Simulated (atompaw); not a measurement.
**Pseudopotential generation for O**

- system: oxygen (O, Z = 8), core [He], reference valence 2s1 2p5, valence charge 6.
- method: PAW (atompaw) potential, LDA (PW92), non-relativistic, made with atompaw 4.2.0.5

**Input**
```
O 8
LDA-PW loggrid 1500 logderivrange -4 5 226
2 2 0 0 0 0
2 0 1
2 1 5
0 0 0
c
v
v
2
1.55 1.50 1.25 1.20
y
-1.45
n
y
-0.35
n
y
0.05
n
custom rrkj vanderbiltortho sinc
3 0 vpsmatchnc
1.55
0.80
1.40
1.40
1.55
```

The lines that ask for output files, and the closing END, are left off the end of the input.

Launched with:
```bash
atompaw < O.input > O.log
```

**The program's output**
```
 Completed calculations for O (AE)

 Exchange-correlation type: LDA, Perdew-Wang correlation

 Radial integration grid is logarithmic
 r0 =   9.4606701E-04 h =   7.5685361E-03   n =      1500 rmax =   8.0000000E+01

 Non-relativistic calculation

 AEatom converged in  27 iterations
   nz     =   8.00
   delta  =       7.048650538490E-17

 All Electron Orbital energies:
  n  l      occupancy      energy
  1  0      2.0000000E+00 -3.7560018E+01
  2  0      1.0000000E+00 -1.7758364E+00
  2  1      5.0000000E+00 -7.0556497E-01

 Total energy
   Total                    :     -147.87328221117968

 ---
 Completed calculations for O (SC)

 Exchange-correlation type: LDA, Perdew-Wang correlation

 Radial integration grid is logarithmic
 r0 =   9.4606701E-04 h =   7.5685361E-03   n =      1500 rmax =   8.0000000E+01

 Non-relativistic calculation

 SCatom converged in   1 iterations
   nz     =   8.00
   delta  =       3.777914112769E-17

 Valence Electron Orbital energies:
  n  l      occupancy      energy
   2  0      1.0000000E+00 -1.7758364E+00
   2  1      5.0000000E+00 -7.0556497E-01

 Total energy
   Total                    :     -147.87328221197791
   Valence                  :      -39.07645472141397

 PAW parameters:
       lmax =            2
         rc =    1.5499473334357516
        irc =          979
   rc_shape =    1.5036989599073352
    rc_vloc =    1.2537735582579268
    rc_core =    1.2071788000752761
   Vloc: VPS match (norm-conservation) with l= 3;e=   0.0000E+00
   Projector type: RRKJ pseudization + Vanderbilt ortho.
   Sinc^2 compensation charge shape zeroed at   1.5037E+00

 Number of basis functions     5
 No.   n  nodes  l      Energy         Cp coeff         Occ
  1    2    1    0   -0.1775836E+01 -0.2950242E+02  0.1000000E+01
  2  999    2    0   -0.1450000E+01 -0.9255792E+01  0.0000000E+00
  3    2    0    1   -0.7055650E+00 -0.1492353E+04  0.5000000E+01
  4  999    1    1   -0.3500000E+00 -0.3044571E+03  0.0000000E+00
  5  999    0    2    0.5000000E-01 -0.2735825E+03  0.0000000E+00

 Eigenvalues of overlap operator (in the basis of projectors):
    1       -1.11434878E+04
    2       -8.83866528E-03
    3        4.79665092E-01
    4        1.40274972E+03
    5        9.17726929E+04

The overlap operator has at least one negative eigenvalue!
It might be not positive definite...
Program is stopping.
This probably means that your projectors are too similar
or that your PAW basis is incomplete.
Advice: try to change your input parameters (f.i. : reference energies).
```

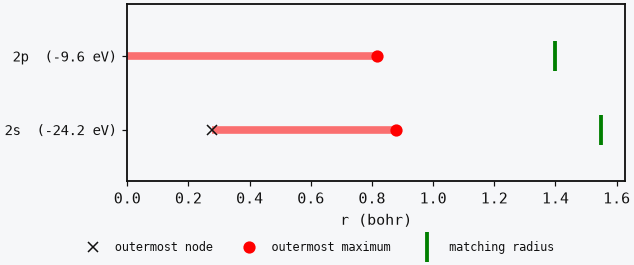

Figure 1. Outer shells of the all-electron reference atom: each bar runs from the outermost node (or the nucleus) to the outermost maximum of u(r); the tick is the radius chosen for the pseudo-wave. Shells without a tick have no pseudo-wave of their own. Levels, nodes and maxima are from ld1.x, non-relativistic.

- Radii against the shells: 2s: 1.55 bohr, outside the maximum; 2p: 1.40 bohr, outside the maximum.

**Outcome**

```tsv
quantity	value
outcome	ended with an error
hardware	1 CPU thread, shared host
```

**Diagnosis**

The generator stopped with the message “atompaw: The overlap operator has at least one negative eigenvalue!”. In words: the overlap operator built from these waves and projectors is not positive definite.

Run time: the atompaw run behind this lasted 0.24 s of wall time on one thread (processor not recorded).
